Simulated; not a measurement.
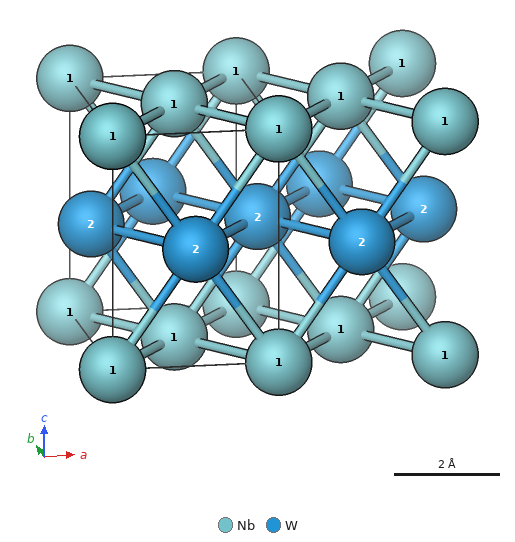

*The structure (ball-and-stick view of the cell 2 times as large as that of the calculation, set on its symmetry axes, repeated 2 × 1 × 1, seen slightly off an axis; atoms are numbered from 1 in the order of the input). An atom can appear more than once, as a periodic image.*

Near neighbours in the periodic cell (some may lie outside the picture): Nb has 4 Nb at 2.79 Å and 4 W at 2.81 Å; W has 4 Nb at 2.81 Å and 4 W at 2.79 Å.

Run report: NbW, single-point calculation

The run: single-point calculation of NbW (2 atoms in the cell). Method and program: DFT, PBE, dispersion d4, plane waves, PAW, no spin polarisation.

Figures and captions count atoms from 1; the log counts them from 0 in places.

### What the program printed
```
Engine: dft, x86_64-unknown-linux-gnu
Pseudopotentials: kind: paw
Pseudopotential: Nb, paw, valence charge 13, recommended cutoff 420 eV (normal), Nb.paw
Pseudopotential: W, paw, valence charge 14, recommended cutoff 420 eV (normal), W.paw
Functional definition: PBE
  parameter kappa = 0.804
  parameter beta = 0.06672455060314922
  exchange = pbe_x(kappa = kappa, mu = beta*pi^2/3)
  correlation = pbe_c(beta = beta)
Crystal: 2 atoms, lattice volume = 33.868 Å³
Basis set: ecut = 550 eV, 1027 PW (Γ), exchange–correlation on 48×48×72 points (8 copies of the dense FFT grid, shifted against one another)
Bands: 18, of which v1, the nominal top of the filled ones, is band 14 counted from 1 (13 counted from 0)
Symmetry: 8 space group operations
Space group: Cmmm (ITA 65), of the structure as read, at distance tolerance 3.2e-5 Å
k-points: 365 of 2304
Non-local potential: Nb, projectors of the file, l = 0: 3, l = 1: 2, l = 2: 2, l = 3: 1
Non-local potential: W, projectors of the file, l = 0: 3, l = 1: 2, l = 2: 2, l = 3: 1
PAW form: soft (Blöchl's): semilocal exchange-correlation on the pseudo side does not see the compensation charge
PAW one-centre angular grid: Nb, 590 points (default); XC on 64 Gauss nodes
PAW one-centre angular grid: W, 590 points (default); XC on 64 Gauss nodes
Initial density: superposition of atomic densities (neutral atoms: chi_scale 0, normalization atom), corrected by the library's trained network
Initial wavefunctions: pseudopotential atomic-orbital guess
Functional: x = pbe(κ = 0.804, μ = 0.2195149727645171), c = pbe(β = 0.06672455060314922)
SCF iter   1: F=—  HF=-14938.234691 eV  |F-HF|=—  |Δ(HF+E_count)|=         —  Δρ=2.43e-3  dr2=9.59e-4  ethr=1.77e-3  ⟨swp⟩=5.0  Hψ=28668  notcnv=0
preconditioner: auto → none  [metal: Δε(μ)=0.005 eV  Ē_g=5.162 eV  σ=0.100 eV  W_gap=0.03  n_scr=6 (ndim 8)  ℏωp=21.2 eV  f_vac=0.000  D(μ)=1.14/eV (n_scr^D=6)  sad-step TF]
SCF iter   2: F=—  HF=-14938.235432 eV  |F-HF|=—  |Δ(HF+E_count)|=   7.40e-4  Δρ=1.40e-3  dr2=3.84e-4  ethr=3.55e-6  ⟨swp⟩=2.1  Hψ=12662  notcnv=0
SCF iter   3: F=—  HF=-14938.235403 eV  |F-HF|=—  |Δ(HF+E_count)|=   2.84e-5  Δρ=1.99e-4  dr2=1.23e-5  ethr=1.42e-6  ⟨swp⟩=2.3  Hψ=9177  notcnv=0
SCF iter   4: F=—  HF=-14938.235398 eV  |F-HF|=—  |Δ(HF+E_count)|=   4.69e-6  Δρ=4.29e-5  dr2=4.66e-7  ethr=4.55e-8  ⟨swp⟩=2.0  Hψ=10921  notcnv=0
iter 5 did not close the SCF: its close was put off for the readings that it lacked (scf_convergence_deferred on its scf_iter line)
SCF iter   5: F=-14938.235398 eV  HF=-14938.235398 eV  |F-HF|=4.98e-9  |Δ(HF+E_count)|=   1.01e-8  Δρ=8.94e-6  dr2=1.71e-8  ethr=1.72e-9  ⟨swp⟩=2.8  Hψ=10999  notcnv=0
SCF iter   6: F=-14938.235398 eV  HF=-14938.235398 eV  |F-HF|=1.52e-9  |Δ(HF+E_count)|=   2.76e-9  Δρ=1.79e-6  dr2=1.93e-9  ethr=6.34e-11  ⟨swp⟩=6.2  Hψ=36858  notcnv=0
SCF 1 converged in 6 iterations: F = -14938.235398 eV  dr2 = 1.93e-9
  greatest PAW one-centre occupation: 1.000 electrons in one spin orbital (limit 2), on the W atom at site 1 (counted from 0), in its partial waves of l = 0
SCF converged after 6 iterations
Free energy (F): -14938.235398 eV
Harris-Foulkes:  -14938.235398 eV  (|F-HF|=1.52e-9)
Internal energy: -14938.229640 eV  (E = F + TS)
E sigma→0 (E₀):  -14938.232519 eV
Entropy (-TS):   -0.005758 eV (-2.879 meV/atom)
Fermi energy:    19.729792 eV
--- Per-component energies (eV) ---
  E_band       = -154.314990
  E_kinetic    = 844.815804
  E_local      = -1306.028001  (includes V_loc(G=0)·N_el)
  E_nonlocal   = 120.478017
  E_hartree    = 435.443175
  E_xc         = -442.616025
  E_vxc        = -451.973559  (∫ρ·V_xc dr)
  E_paw        = -11635.802063  (= ΣΔE_a)
  E_vpaw       = -232.493540  (= ΣTr[D̂ρ^β])
  E_aug_tail   = -0.000018  (compensation charges beyond the density's cutoff)
  E_ewald      = -2953.496594
  E_disp       = -1.023934  (pairwise vdW)
  E_smearing   = -0.005758  (= −TS)
  E_closure    = -0.000000  (closes the sum)
  Σ components = -14938.235398   (vs F -14938.235398, Δ=0.00e0)
--- Forces (eV/Å), atoms counted from 1 ---
  atom   1  Nb    -0.00000000     0.00000000     0.00000000
  atom   2  W      0.00000000     0.00000000     0.00000000
  max |Σ_I F_I| component: 5.92e-30 eV/Å
--- Stress (GPa, compression-positive) ---
       -4.679532       0.000000       0.000000
        0.000000      -4.652874       0.000000
        0.000000       0.000000      -4.924071
  P = ⅓ Tr σ = -4.7522 GPa (-47.522 kbar)
--- Band table (eV; the first three rows and the last of 365) ---
  k-point 0: bands = ["-53.6711", "-34.4836", "-17.9958", "-17.6107", "-17.4148", "-10.5560", "-10.0271", "-9.7956", "12.1374", "15.2872", "17.4126", "19.6194", "19.6555", "19.7008", "21.5003", "22.5110", "22.7131", "23.1058"]
  k-point 1: bands = ["-53.6711", "-34.4839", "-17.9907", "-17.6104", "-17.4148", "-10.5675", "-10.0284", "-9.7956", "12.2632", "15.3266", "17.4593", "19.5779", "19.5977", "19.8302", "21.1069", "22.4623", "22.7080", "23.0740"]
  k-point 2: bands = ["-53.6711", "-34.4847", "-17.9780", "-17.6095", "-17.4147", "-10.5964", "-10.0316", "-9.7955", "12.6161", "15.4181", "17.5937", "19.3668", "19.5041", "20.2130", "20.2978", "22.2457", "22.6967", "22.9719"]
  k-point 364: bands = ["-53.5793", "-34.2113", "-18.3282", "-17.9872", "-17.7948", "-11.1906", "-10.6067", "-10.3658", "15.9458", "16.5115", "16.9231", "17.8071", "19.5575", "20.5695", "20.7954", "21.6234", "25.5833", "26.1831"]
--- Löwdin populations: 2 sites ---
  site symbol       q [e]
     0     Nb     13.0809
     1      W     13.7586
  spilling = 0.005942 (of n_electrons = 27.000000)
```

### File populations.tsv
```
# site	symbol	l	j	q
# orbitals = lowdin
# n_electrons = 27.000000
# spilling = 0.005942
0	Nb	0_4S	-	1.911456
0	Nb	0_5S	-	0.781740
0	Nb	1_4P	-	5.975150
0	Nb	2_4D	-	4.412590
1	W	0_5S	-	1.953786
1	W	0_6S	-	0.836136
1	W	1_5P	-	5.985028
1	W	2_5D	-	4.983679
```

### File rho_z.tsv
```
# z_ang	rho[e/angstrom^3]
# format = dft-planar-average/11
# lattice	1.614240545	-2.281142608	0.000000000
# lattice	1.614240545	2.281142608	0.000000000
# lattice	0.000000000	0.000000000	4.598713948
# sites	2
# site	41	0.000000000	0.000000000	0.000000000
# site	74	1.614240545	0.000000000	2.299356974
0.000000	1.350446e0
0.127742	1.319347e0
0.255484	1.217896e0
0.383226	1.041732e0
0.510968	8.190589e-1
0.638710	6.041947e-1
0.766452	4.421507e-1
0.894194	3.459324e-1
1.021936	3.029451e-1
1.149678	2.951772e-1
1.277421	3.141425e-1
1.405163	3.687065e-1
1.532905	4.803829e-1
1.660647	6.624217e-1
1.788389	8.977426e-1
1.916131	1.133583e0
2.043873	1.310320e0
2.171615	1.403861e0
2.299357	1.430188e0
2.427099	1.403861e0
2.554841	1.310320e0
2.682583	1.133583e0
2.810325	8.977426e-1
2.938067	6.624217e-1
3.065809	4.803829e-1
3.193551	3.687065e-1
3.321293	3.141425e-1
3.449035	2.951772e-1
3.576778	3.029451e-1
3.704520	3.459324e-1
3.832262	4.421507e-1
3.960004	6.041947e-1
4.087746	8.190589e-1
4.215488	1.041732e0
4.343230	1.217896e0
4.470972	1.319347e0
```

### File v_z.tsv
```
# z_ang	v_es[eV]	v_tot[eV]
# format = dft-planar-average/11
# xc	pbe
# density_cutoff_ev	2200
# datasets	Nb=:simpson_from_first_knot:soft	W=:simpson_from_first_knot:soft
# lattice	1.614240545	-2.281142608	0.000000000
# lattice	1.614240545	2.281142608	0.000000000
# lattice	0.000000000	0.000000000	4.598713948
# sites	2
# site	41	0.000000000	0.000000000	0.000000000
# site	74	1.614240545	0.000000000	2.299356974
0.000000	-2.971284e0	-1.801927e1
0.127742	-2.280207e0	-1.720913e1
0.255484	-2.969347e-1	-1.485947e1
0.383226	2.722730e0	-1.123491e1
0.510968	6.392693e0	-6.778529e0
0.638710	1.021914e1	-2.099050e0
0.766452	1.366119e1	2.115621e0
0.894194	1.625541e1	5.269814e0
1.021936	1.776813e1	7.056509e0
1.149678	1.822898e1	7.531697e0
1.277421	1.774484e1	6.883884e0
1.405163	1.620000e1	4.966769e0
1.532905	1.359877e1	1.723120e0
1.660647	1.032337e1	-2.439270e0
1.788389	6.880635e0	-6.907247e0
1.916131	3.732667e0	-1.103496e1
2.043873	1.233750e0	-1.431018e1
2.171615	-3.640920e-1	-1.638938e1
2.299357	-9.138538e-1	-1.709996e1
2.427099	-3.640920e-1	-1.638938e1
2.554841	1.233750e0	-1.431018e1
2.682583	3.732667e0	-1.103496e1
2.810325	6.880635e0	-6.907247e0
2.938067	1.032337e1	-2.439270e0
3.065809	1.359877e1	1.723120e0
3.193551	1.620000e1	4.966769e0
3.321293	1.774484e1	6.883884e0
3.449035	1.822898e1	7.531697e0
3.576778	1.776813e1	7.056509e0
3.704520	1.625541e1	5.269814e0
3.832262	1.366119e1	2.115621e0
3.960004	1.021914e1	-2.099050e0
4.087746	6.392693e0	-6.778529e0
4.215488	2.722730e0	-1.123491e1
4.343230	-2.969347e-1	-1.485947e1
4.470972	-2.280207e0	-1.720913e1
```

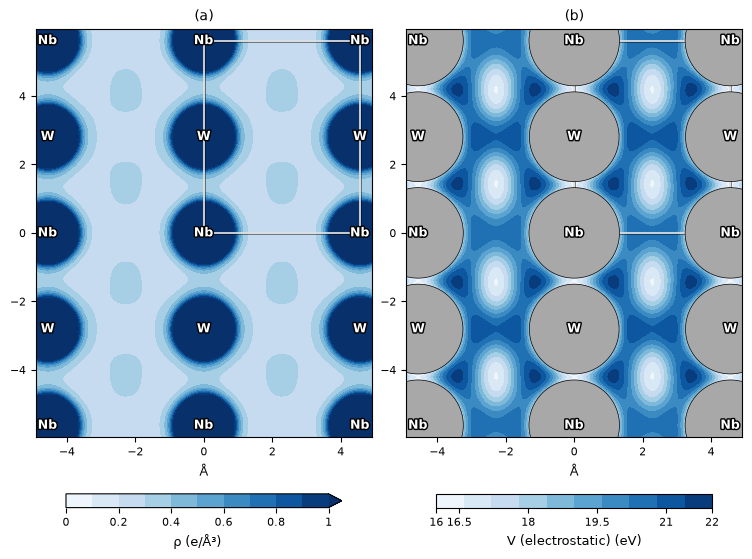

*(a) valence charge density (pseudo); (b) electrostatic potential energy of an electron on the (101̄) plane of the conventional cell. Grey discs, where drawn, cover atomic cores.*

Nb–W (2.81 Å): ρ at the midpoint is about 0.34 e/Å³. Away from the nuclei the density in this plane falls to 0.22 e/Å³ at its lowest. Outside the cores the potential energy rises away from the atoms and is highest about 1.8 Å from the nearest atoms; outside the discs it spans about 5 eV, and its zero is arbitrary. The fields are those of the smooth PAW valence density.

This output came from the following input.

### The input
```yaml
crystal:
  lattice:
    - [1.6142405447, -2.2811426078, 0.0]
    - [1.6142405447, 2.2811426078, 0.0]
    - [0.0, 0.0, 4.5987139482]
  atoms:
    - { symbol: Nb, position: [0.0, 0.0, 0.0] }
    - { symbol: W, position: [0.5, 0.5, 0.5] }
kpoints:
  mp_grid: { grid: [16, 16, 9] }
scf:
  occupations: { method: gaussian, width: 0.1 }
hamiltonian:
  xc: pbe
  pseudopotentials: { kind: paw }
  dispersion: d4
output:
  forces: true
  stress: true
  eigenvalues: true
  populations: true
  write_density: true
  write_potential: true
  elf: true
  volumetric_format: npy
basis:
  ecutwfc: "550 eV"
```

Launched with:
```bash
dft run input.yaml --threads 2 --pin off --max-ram 5120MiB --backend cpu --events-out ev --progress --plain --runs-dir out
```

### Results in brief

```tsv
quantity	value
outcome	converged
space group (tolerance 0.01 Å)	Cmmm (65)
electrons treated	27
free energy	−14938.2354 eV
Fermi energy	19.730 eV
pressure	−4.75 GPa
largest force (length of the vector)	under 0.001 eV/Å
hardware	2 threads of AMD EPYC (Zen 5), 32 GiB of memory available, shared host
wall time	3.2 s (CPU time 6.3 s)
peak memory	0.61 GiB
```

### Notes

Settings chosen away from the usual ones: scf.occupations.method = "gaussian", scf.occupations.width = 0.1, basis.ecutwfc = "550 eV", hamiltonian.dispersion = "d4". Spin–orbit coupling is left out, which matters for W.
